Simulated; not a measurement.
**A bimetallic surface: Pd on Al(111), half in the top layer, both faces**

How do strain and neighbours shift the levels in Pd on Al(111), half in the top layer, both faces? Spin–orbit coupling is left out of the bands throughout.

Method: DFT, PBE, plane-wave PAW, default files, scalar-relativistic.

## 1. The starting structure

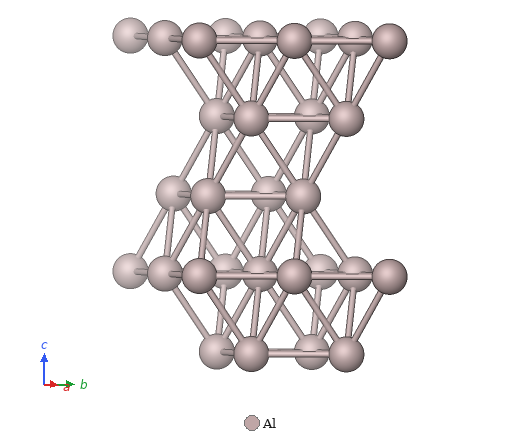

The cell as given, from the side, with the c axis up (aluminium light grey). 2×2×1 cells are drawn. Some periodic images of atoms are drawn too.

The cell holds 5 atoms: 5 Al. Cell: a = 2.857 Å, b = 2.857 Å, c = 23.330 Å, α = 90.0°, β = 90.0°, γ = 60.0°. It derives from Al. Vacuum lies along c.

## 2. The clean face

The clean face is the reference for what the added atoms change.

input.yaml

```yaml
crystal:
  lattice:
    - [2.856711396, 0.0, 0.0]
    - [1.428355698, 2.4739846402, 0.0]
    - [0.0, 0.0, 23.3299803501]
  atoms:
    - { symbol: Al, position: [0.0, 0.0, 0.699956884] }
    - { symbol: Al, position: [0.666666667, 0.666666667, 0.599978442] }
    - { symbol: Al, position: [0.333333333, 0.333333333, 0.5] }
    - { symbol: Al, position: [0.0, 0.0, 0.400021558] }
    - { symbol: Al, position: [0.666666667, 0.666666667, 0.300043116] }
kpoints:
  mp_grid: { grid: [18, 18, 1] }
scf:
  occupations: { method: fermi_dirac, width: 0.05 }
  n_extra_bands: 12
hamiltonian:
  xc: pbe
  pseudopotentials: { kind: paw }
output:
  forces: true
  write_potential: true
  volumetric_format: []
  dos:
    projected: true
    de: 0.05
    e_range: [-30, 12]
    method: { smearing: { sigma: 0.1, scheme: gaussian } }
relax:
  f_tol: 0.03
  max_steps: 50
  constraints: [{ sites: [2] }]
```

The run is started by

```
dft run input.yaml --threads 4 --pin off --max-ram 14336MiB --backend cpu --events-out ev --progress --plain --runs-dir out
```

Numbers of over 12 decimals in the logs are rounded to 6 here.

The program printed:

```text
scf.n_extra_bands = 12 over 8 filled bands (N_el = 15.0): the run solves 20 bands
Engine: dft, aarch64-unknown-linux-gnu
Pseudopotentials: kind: paw
Pseudopotential: Al, paw, valence charge 3, recommended cutoff 420 eV (normal), Al.paw
Functional definition: PBE
  parameter kappa = 0.804
  parameter beta = 0.066725
  exchange = pbe_x(kappa = kappa, mu = beta*pi^2/3)
  correlation = pbe_c(beta = beta)
Crystal: 5 atoms, lattice volume = 164.884 Å³
Basis set: ecut = 420 eV, 3233 PW (Γ), exchange–correlation on 40×40×320 points (8 copies of the dense FFT grid, shifted against one another)
Bands: 20, of which v1, the nominal top of the filled ones, is band 8 counted from 1 (7 counted from 0)
Symmetry: 12 space group operations
Space group: P-3m1 (ITA 164), of the structure as read, at distance tolerance 5.5e-5 Å
k-points: 37 of 324
Non-local potential: Al, projectors of the file, l = 0: 2, l = 1: 2, l = 2: 1
PAW form: soft (Blöchl's): semilocal exchange-correlation on the pseudo side does not see the compensation charge
PAW one-centre angular grid: Al, 110 points (default); XC on 64 Gauss nodes
Initial density: superposition of atomic densities (neutral atoms: chi_scale 0, normalization atom), corrected by the library's trained network
Initial wavefunctions: pseudopotential atomic-orbital guess
Functional: x = pbe(κ = 0.804, μ = 0.219515), c = pbe(β = 0.066725)
SCF iter   1: F=—  HF=-2686.782543 eV  |F-HF|=—  |Δ(HF+E_count)|=         —  Δρ=1.13e-3  dr2=3.08e-2  ethr=1.77e-3  ⟨swp⟩=9.0  Hψ=5805  notcnv=0  defer=50
preconditioner: auto → LDOS  [metal: Δε(μ)=0.101 eV  Ē_g=8.796 eV  σ=0.050 eV  W_gap=0.46  n_scr=12 (ndim 8)  ℏωp=11.2 eV  f_vac=0.394  D(μ)=1.96/eV (n_scr^D=10)  β→1.0]
SCF iter   2: F=—  HF=-2686.781773 eV  |F-HF|=—  |Δ(HF+E_count)|=   7.70e-4  Δρ=3.54e-4  dr2=6.88e-4  ethr=2.06e-4  ⟨swp⟩=2.2  Hψ=1198  notcnv=0  defer=167
SCF iter   3: F=—  HF=-2686.781864 eV  |F-HF|=—  |Δ(HF+E_count)|=   9.03e-5  Δρ=9.24e-5  dr2=1.09e-4  ethr=4.59e-6  ⟨swp⟩=2.5  Hψ=936  notcnv=0  defer=167
iter 4 did not close the SCF: its close was put off for the readings that it lacked (scf_convergence_deferred on its scf_iter line)
SCF iter   4: F=-2686.781855 eV  HF=-2686.781861 eV  |F-HF|=5.93e-6  |Δ(HF+E_count)|=   3.13e-6  Δρ=1.86e-5  dr2=6.99e-6  ethr=7.24e-7  ⟨swp⟩=1.7  Hψ=710  notcnv=0  defer=167
iter 5 did not close the SCF: its close was put off for the readings that it lacked (scf_convergence_deferred on its scf_iter line)
SCF iter   5: F=-2686.781861 eV  HF=-2686.781861 eV  |F-HF|=4.93e-8  |Δ(HF+E_count)|=   3.03e-7  Δρ=3.61e-6  dr2=1.86e-8  ethr=4.66e-8  ⟨swp⟩=1.6  Hψ=638  notcnv=0  defer=167
SCF iter   6: F=-2686.781861 eV  HF=-2686.781861 eV  |F-HF|=6.73e-10  |Δ(HF+E_count)|=   5.61e-8  Δρ=9.08e-7  dr2=2.22e-9  ethr=1.24e-10  ⟨swp⟩=12.2  Hψ=5362  notcnv=0
SCF 1 converged in 6 iterations: F = -2686.781861 eV  dr2 = 2.22e-9
  greatest PAW one-centre occupation: 0.463 electrons in one spin orbital (limit 2), on the Al atom at site 4 (counted from 0), in its partial waves of l = 0
relax step   1: F+E_penalty+E_count = -2686.78186102 eV  Δ(F+E_penalty+E_count) = +0.000e0 eV  max|allowed force component| = 1.038e-1 eV/Å  Δτ_max = 0.0000 Å  (6 SCF iters, dr2 threshold 2.25e-5 eV, accepted)
Initial density: handed on by an earlier stage of this run
Initial wavefunctions: those handed on with the density
iter 1 solved again at ethr=6.50e-5 eV; its pass at ethr=3.10e-3 eV (dr2=9.75e-3 eV) is discarded
SCF iter   1: F=—  HF=-2686.786592 eV  |F-HF|=—  |Δ(HF+E_count)|=         —  Δρ=9.73e-4  dr2=9.27e-3  ethr=6.50e-5  ⟨swp⟩=2.3  Hψ=3084  notcnv=0  defer=176
preconditioner: auto → LDOS  [metal: Δε(μ)=0.077 eV  Ē_g=8.743 eV  σ=0.050 eV  W_gap=0.36  n_scr=12 (ndim 8)  ℏωp=11.2 eV  f_vac=0.391  D(μ)=2.03/eV (n_scr^D=10)  β→1.0]
SCF iter   2: F=—  HF=-2686.784945 eV  |F-HF|=—  |Δ(HF+E_count)|=   1.65e-3  Δρ=6.49e-4  dr2=2.39e-3  ethr=6.18e-5  ⟨swp⟩=2.5  Hψ=977  notcnv=0  defer=176
SCF iter   3: F=—  HF=-2686.784662 eV  |F-HF|=—  |Δ(HF+E_count)|=   2.83e-4  Δρ=1.05e-4  dr2=5.38e-5  ethr=1.59e-5  ⟨swp⟩=2.4  Hψ=829  notcnv=0  defer=176
SCF iter   4: F=—  HF=-2686.784674 eV  |F-HF|=—  |Δ(HF+E_count)|=   1.25e-5  Δρ=1.44e-5  dr2=5.95e-7  ethr=3.59e-7  ⟨swp⟩=2.3  Hψ=929  notcnv=0  defer=176
SCF iter   5: F=-2686.784675 eV  HF=-2686.784675 eV  |F-HF|=5.55e-9  |Δ(HF+E_count)|=   3.65e-7  Δρ=2.23e-6  dr2=1.22e-8  ethr=6.67e-10  ⟨swp⟩=15.2  Hψ=5156  notcnv=0
SCF 2 converged in 5 iterations: F = -2686.784675 eV  dr2 = 1.22e-8
relax step   2: F+E_penalty+E_count = -2686.78467468 eV  Δ(F+E_penalty+E_count) = -2.814e-3 eV  max|allowed force component| = 3.552e-2 eV/Å  Δτ_max = 0.0368 Å  (5 SCF iters, accepted)
SCF iter   1: F=—  HF=-2686.785099 eV  |F-HF|=—  |Δ(HF+E_count)|=         —  Δρ=2.43e-4  dr2=6.15e-4  ethr=3.50e-5  ⟨swp⟩=2.2  Hψ=1850  notcnv=0  defer=182
preconditioner: auto → LDOS  [metal: Δε(μ)=0.091 eV  Ē_g=8.754 eV  σ=0.050 eV  W_gap=0.42  n_scr=12 (ndim 8)  ℏωp=11.2 eV  f_vac=0.393  D(μ)=2.03/eV (n_scr^D=10)  β→1.0]
SCF iter   2: F=—  HF=-2686.784980 eV  |F-HF|=—  |Δ(HF+E_count)|=   1.19e-4  Δρ=1.64e-4  dr2=1.50e-4  ethr=4.10e-6  ⟨swp⟩=2.2  Hψ=1210  notcnv=0  defer=184
SCF iter   3: F=—  HF=-2686.784967 eV  |F-HF|=—  |Δ(HF+E_count)|=   1.35e-5  Δρ=2.50e-5  dr2=3.12e-6  ethr=9.97e-7  ⟨swp⟩=2.3  Hψ=772  notcnv=0  defer=184
SCF iter   4: F=—  HF=-2686.784994 eV  |F-HF|=—  |Δ(HF+E_count)|=   2.72e-5  Δρ=4.14e-6  dr2=6.00e-8  ethr=6.67e-10  ⟨swp⟩=12.6  Hψ=5205  notcnv=0
SCF iter   5: F=-2686.784994 eV  HF=-2686.784994 eV  |F-HF|=3.68e-9  |Δ(HF+E_count)|=   8.06e-9  Δρ=9.80e-7  dr2=5.52e-9  ethr=4.00e-10  ⟨swp⟩=7.1  Hψ=3456  notcnv=0
SCF 3 converged in 5 iterations: F = -2686.784994 eV  dr2 = 5.52e-9
relax step   3: F+E_penalty+E_count = -2686.78499378 eV  Δ(F+E_penalty+E_count) = -3.191e-4 eV  max|allowed force component| = 1.662e-3 eV/Å  Δτ_max = 0.0085 Å  (5 SCF iters, accepted)
NSCF: frozen V_eff on 37 k-points
the band table was solved once a step of the walk had ended and its energy, with any forces and stress, was formed, with the checks that follow a solve (5536 applications of the Hamiltonian). They found nothing against the state; the energy, forces and stress were not computed again (output.eigenvalues in the input reference)
WARN: The output density's exchange-correlation potential varies sharply where the density is thin. Do not read a vacuum level from v_tot or v_xc, or from such a field of the output density. On a cell that repeats whose density bears no net charge and no dipole along the vacuum's axis use v_es (v_loc + v_h of the components); under efield.dipole_correction with no amplitude use v_es + v_field, which holds any externa [...]
SCF converged after 5 iterations
Free energy (F): -2686.784994 eV
Harris-Foulkes:  -2686.784994 eV  (|F-HF|=3.68e-9)
Internal energy: -2686.767708 eV  (E = F + TS)
E sigma→0 (E₀):  -2686.776351 eV
Entropy (-TS):   -0.017286 eV (-3.457 meV/atom)
Fermi energy:    1.976207 eV
--- Per-component energies (eV) ---
  E_band       = -33.135915
  E_kinetic    = 109.890375
  E_local      = -2751.391105  (includes V_loc(G=0)·N_el)
  E_nonlocal   = 52.072753
  E_hartree    = 1358.105579
  E_xc         = -196.404515
  E_vxc        = -141.729358  (∫ρ·V_xc dr)
  E_paw        = -2336.526413  (= ΣΔE_a)
  E_vpaw       = -18.187043  (= ΣTr[D̂ρ^β])
  E_aug_tail   = -0.000011  (compensation charges beyond the density's cutoff)
  E_ewald      = 1077.485629
  E_smearing   = -0.017286  (= −TS)
  E_closure    = -0.000000  (closes the sum)
  Σ components = -2686.784994   (vs F -2686.784994, Δ=0.00e0)
--- Forces (eV/Å), atoms counted from 1 ---
  atom   1  Al     0.00000000     0.00000000     0.00166207
  atom   2  Al     0.00000000     0.00000000    -0.00155882
  atom   3  Al    -0.00000000     0.00000000     0.00000000
  atom   4  Al     0.00000000    -0.00000000     0.00155882
  atom   5  Al     0.00000000    -0.00000000    -0.00166207
  max |Σ_I F_I| component: 1.39e-17 eV/Å
--- Band table (eV; the first three rows and the last of 37) ---
  k-point 0: bands = [... 4 lower, -3.6614, -1.6090, 0.8014, 3.1397, 4.9602, 6.0615, 6.2812, 8.2580, ... 8 higher]
  k-point 1: bands = [... 4 lower, -3.5881, -1.5392, 0.8711, 3.2085, 5.0311, 6.1336, 6.3528, 8.3246, ... 8 higher]
  k-point 2: bands = [... 4 lower, -3.3688, -1.3297, 1.0795, 3.4129, 5.2411, 6.3476, 6.5645, 8.4969, ... 8 higher]
  k-point 36: bands = [... 4 lower, -0.3503, -0.3503, 0.4568, 0.4568, 0.9574, 1.7065, 2.6684, 2.6684, ... 8 higher]
--- Relaxed structure (3 steps of the walk, 3 accepted, 0 SCFs on fresh bases) ---
  F+E_penalty+E_count = -2686.78499378 eV   max|allowed force component| = 1.662e-3 eV/Å
  atoms:
    - { symbol: Al, position: [0, -1.1102230256591337e-18, 0.701173] }
    - { symbol: Al, position: [0.666667, 0.666667, 0.599752] }
    - { symbol: Al, position: [0.333333, 0.333333, 0.500000] }
    - { symbol: Al, position: [-9.053304998744321e-19, -1.110223025659132e-18, 0.400248] }
    - { symbol: Al, position: [0.666667, 0.666667, 0.298827] }
```

Elapsed: 6.3 s, on 4 threads of Arm Neoverse V1, shared host; peak memory 0.47 GiB.

The steps of the relaxation:

| step | energy less that of the first step (eV) | largest force component (eV/Å) |
| --- | --- | --- |
| 1 | 0.0000 | 0.1038 |
| 2 | -0.0028 | 0.0355 |
| 3 | -0.0031 | 0.0017 |

Forces are held to the 12 operations that the run works with; a distortion that breaks them can't arise in this run.

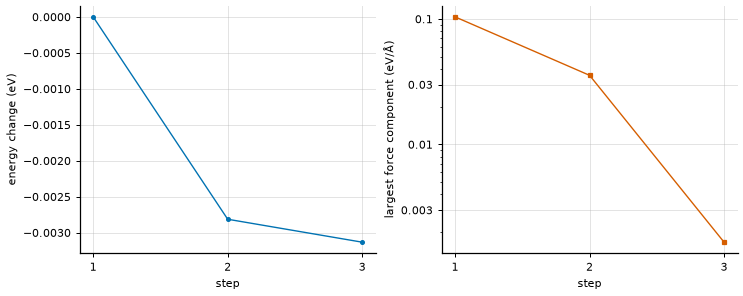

Energy and largest force along the relaxation.

The atoms that moved most (Å):

| atom | dx | dy | dz | length |
| --- | --- | --- | --- | --- |
| Al1 | 0.000 | 0.000 | 0.028 | 0.028 |
| Al5 | 0.000 | 0.000 | -0.028 | 0.028 |
| Al4 | 0.000 | 0.000 | 0.005 | 0.005 |
| Al2 | 0.000 | 0.000 | -0.005 | 0.005 |

The relaxed structure:

```cif
data_structure
_symmetry_space_group_name_H-M 'P 1'
_symmetry_Int_Tables_number 1
_cell_length_a 2.8567
_cell_length_b 2.8567
_cell_length_c 23.3300
_cell_angle_alpha 90.000
_cell_angle_beta 90.000
_cell_angle_gamma 60.000
_cell_volume 164.88
loop_
_atom_site_label
_atom_site_type_symbol
_atom_site_fract_x
_atom_site_fract_y
_atom_site_fract_z
_atom_site_occupancy
Al1 Al 0.00000 0.00000 0.70117 1
Al2 Al 0.66667 0.66667 0.59975 1
Al3 Al 0.33333 0.33333 0.50000 1
Al4 Al 0.00000 0.00000 0.40025 1
Al5 Al 0.66667 0.66667 0.29883 1
```

This step gave:

- free energy: -2686.7850 eV
- energy at zero smearing: -2686.7764 eV
- smearing term TS: 0.01729 eV
- Fermi energy: 1.976 eV
- symmetry operations: 12
- zero of energy: Fermi level
- share of occupied states in no projected shell: 0.0157 of the occupied states in the window
- DOS at the Fermi level: 2.090 states/eV/cell
- work function, upper face: 4.090 eV
- work function, lower face: 4.090 eV

The DOS has structure finer than the step of the table below, so its rows give means over 1 eV, whole bins alone (the curve runs from -12.5 to 5.78 eV). Peaks (eV: height): total 2.3: 4.01, 2.9: 3.63, 3.4: 3.94, 4.1: 3.56, 4.5: 4.13, 5.1: 4.01, 5.5: 3.84; Al 3p -2.2: 2.50, 2.3: 2.60, 2.9: 2.36, 3.4: 2.51, 4.1: 2.27, 4.5: 2.21, 5.5: 2.24; Al 3s -5.5: 0.860, -0.9: 0.988, -0.3: 0.902, 0.7: 0.792, 1.4: 0.878, 2.3: 1.01, 3.4: 0.821.

DOS against E, zero at the Fermi level; means over each step; values in states/eV/cell:

| E (eV) | total | Al 3p | Al 3s |
| --- | --- | --- | --- |
| -12 | 0 | 0 | 0 |
| -11 | 0.106 | 0.0274 | 0.0782 |
| -10 | 0.484 | 0.235 | 0.249 |
| -9 | 0.802 | 0.479 | 0.322 |
| -8 | 0.884 | 0.567 | 0.315 |
| -7 | 1.23 | 0.789 | 0.434 |
| -6 | 1.28 | 0.835 | 0.435 |
| -5 | 1.60 | 1.00 | 0.578 |
| -4 | 1.63 | 1.09 | 0.522 |
| -3 | 1.92 | 1.41 | 0.487 |
| -2 | 1.89 | 1.41 | 0.449 |
| -1 | 1.95 | 1.26 | 0.632 |
| 0 | 2.30 | 1.56 | 0.625 |
| 1 | 2.22 | 1.41 | 0.664 |
| 2 | 2.69 | 1.78 | 0.669 |
| 3 | 2.70 | 1.68 | 0.627 |
| 4 | 2.97 | 1.73 | 0.557 |
| 5 | 3.55 | 1.92 | 0.505 |

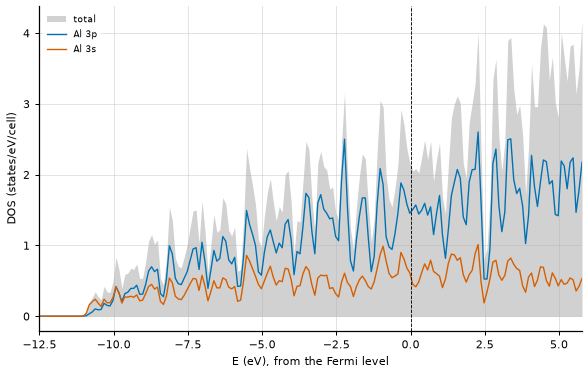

DOS, plotted against E.

The planar mean, electrostatic potential oscillates, so the rows of the table below give means over windows of 2.33 Å about each position, cut where the curve ends. Its maxima inside the range that stand out by 2 % of the span (Å: eV): 8.2: -0.320, 10.5: -0.504, 12.8: -0.504, 15.2: -0.320. Its minima: 7.0: -7.28, 9.3: -7.41, 11.7: -7.38, 14.0: -7.41, 16.3: -7.28.

From the Fermi level. Table of planar mean, electrostatic potential by z; means over each step:

| z (Å) | planar mean, electrostatic potential (eV) |
| --- | --- |
| 1.17 | 4.09 |
| 3.50 | 4.06 |
| 5.83 | -0.633 |
| 8.16 | -4.47 |
| 10.48 | -4.63 |
| 12.82 | -4.63 |
| 15.14 | -4.47 |
| 17.48 | -0.776 |
| 19.80 | 4.06 |
| 22.13 | 4.09 |

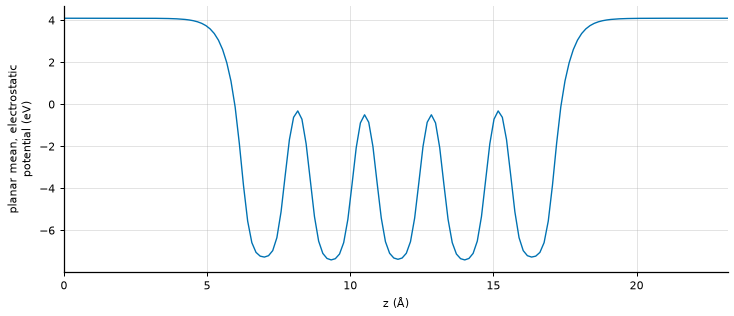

Planar mean, electrostatic potential against z.

The spectra weight each projected shell by its atomic cross section (Dirac–Hartree–Slater) and angular factor, for unpolarised light with the analyser at 54.7° from the beam. Broadening, on top of any smearing of the DOS itself: a Gaussian of 0.3 eV and a Lorentzian of 0.05 eV plus 0.03 times the binding energy (full widths), Fermi edge at 77 K. Each atom is damped by exp[−depth/(λ cos θ)], θ = 45° from the normal, λ from the universal curve. Curves are cut 10 eV under the photon energy, above any shell that the free atom's threshold puts out of reach, or at the lower edge of the window: 11.2 eV at 21.2 eV, 12.6 eV at 40.8 eV, 12.6 eV at 60 eV, 12.6 eV at 1486.7 eV and 12.6 eV at 8047.8 eV. Dipole terms alone, which is rough above 3 keV; no background, satellites or final-state effects.

Share of each shell in the spectrum's area (%), by photon energy:

| shell | 21.2 eV | 40.8 eV | 60 eV | 1486.7 eV | 8047.8 eV |
| --- | --- | --- | --- | --- | --- |
| Al 3s | 52.0 | 42.7 | 39.0 | 81.1 | 95.4 |
| Al 3p | 48.0 | 57.3 | 61.0 | 18.9 | 4.6 |

At the Fermi level the DOS is 2.09 states/eV a cell, and on the broadened curves Al 3p holds 69 % of the total there.

(Part 1 of 5 ends here.)

[Logs are printed without paths, hosts, clocks, repeated set-up lines and the standing remarks that a program may print on its own settings, such as how far it seeks lower states.]

[Hosts, paths, dates, database ids (printed as entryN), source tags and the programs' standing remarks are cut or masked in the printed files.]

[Maps of the electrostatic potential energy from the program leave out the sawtooth potential of an applied field or a dipole correction, so their vacuum need not be flat; work functions include it.]
